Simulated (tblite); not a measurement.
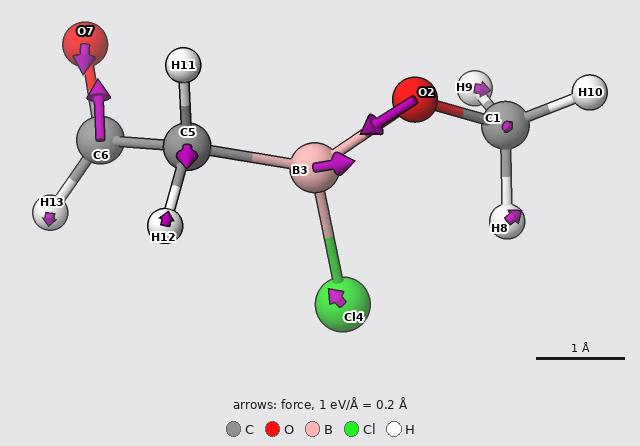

Starting geometry of C₃H₆BClO₂ with the computed forces as purple arrows. Style: ball-and-stick. Shown at a tilt.

Level of theory: tblite 0.8.0, GFN2-xTB geometry optimisation, gas phase. 

What follows when this structure is relaxed?

Answer. It isn't relaxed: the largest force vector, on O2, is 4.12 eV/Å. The final displacements follow the starting forces only in part (cosine between the two patterns 0.32). H9 moves most after the best rigid fit: 0.65 Å. Largest moves by element: H 0.65 Å, O 0.55 Å, Cl 0.38 Å, B 0.20 Å, C 0.10 Å. Some distances before and after: O2–B3 1.472 → 1.315 Å, B3–Cl4 1.836 → 1.755 Å, C6–O7 1.235 → 1.198 Å, C5–H12 1.124 → 1.090 Å. Among the angles between lasting bonds that change: C1–O2–B3 104.7° → 128.1°, C5–C6–H13 124.3° → 113.5°, C5–C6–O7 117.6° → 125.3°. Among other motions, groups turn about C1–O2 by about 50°, C5–C6 by about 20°. Over 97 geometry steps the energy falls by 119.9 kJ/mol. The run took 1.5 s on 1 thread of Intel(R) Xeon(R) Processor @ 2.50GHz, on a shared host.
